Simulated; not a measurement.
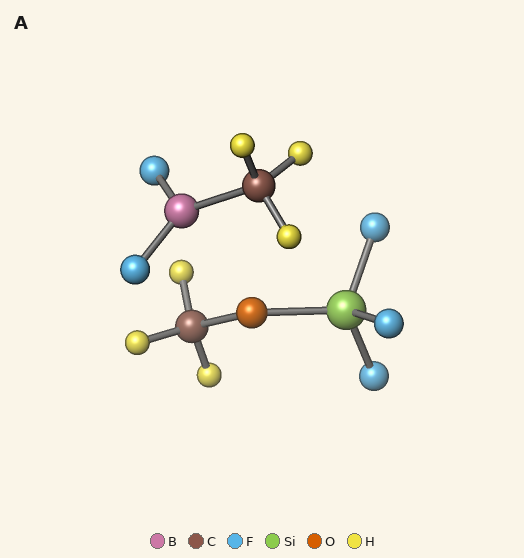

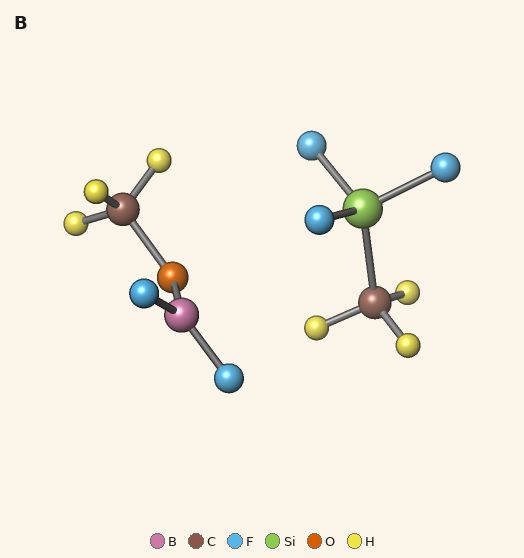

2 stationary structures of one formula. Geometries: PBE0-D4/def2-TZVP. Electronic energies: CCSD(T)/CBS (MP2 limit from def2-TZVPP and def2-QZVPP plus CCSD(T) − MP2), without zero-point energy. Each is one conformer, not always the lowest.

> Which structure is the most stable?

B is lowest (a minimum); A lies 4.8 kcal/mol above it (a minimum).

Give E(B) − E(A) in kcal/mol at these levels too: r2SCAN0-D4/def2-TZVPP; BLYP-D4/def2-TZVPP; PBE-QIDH (frozen core)/def2-TZVPP; B97M-V/def2-TZVPP; CAM-B3LYP-D4/def2-TZVPP; ωB97X-V/def2-TZVPP; B3LYP-D4/def2-TZVPP; r2SCAN-D4/def2-TZVPP.

```json
{"level": "r2SCAN0-D4/def2-TZVPP", "E(B) − E(A) (kcal/mol)": "−5.4"}
{"level": "BLYP-D4/def2-TZVPP", "E(B) − E(A) (kcal/mol)": "−6.2"}
{"level": "PBE-QIDH (frozen core)/def2-TZVPP", "E(B) − E(A) (kcal/mol)": "−5.5"}
{"level": "B97M-V/def2-TZVPP", "E(B) − E(A) (kcal/mol)": "−5.4"}
{"level": "CAM-B3LYP-D4/def2-TZVPP", "E(B) − E(A) (kcal/mol)": "−5.7"}
{"level": "ωB97X-V/def2-TZVPP", "E(B) − E(A) (kcal/mol)": "−5.4"}
{"level": "B3LYP-D4/def2-TZVPP", "E(B) − E(A) (kcal/mol)": "−5.8"}
{"level": "r2SCAN-D4/def2-TZVPP", "E(B) − E(A) (kcal/mol)": "−5.6"}
```

Cost: 16 of the runs behind this (inputs of 16 atoms) took 6 to 38 s of wall time each (median 11 s), on one NVIDIA H100 GPU, with 4 threads (processor not recorded). Of these: CAM-B3LYP-D4/def2-TZVPP (2 runs), 6 to 12 s each; r2SCAN0-D4/def2-TZVPP (2 runs), 8.5 to 38 s each. The times give a sense of scale, and aren't a controlled comparison. Some GPUs were shared with other jobs. The program was a development build.
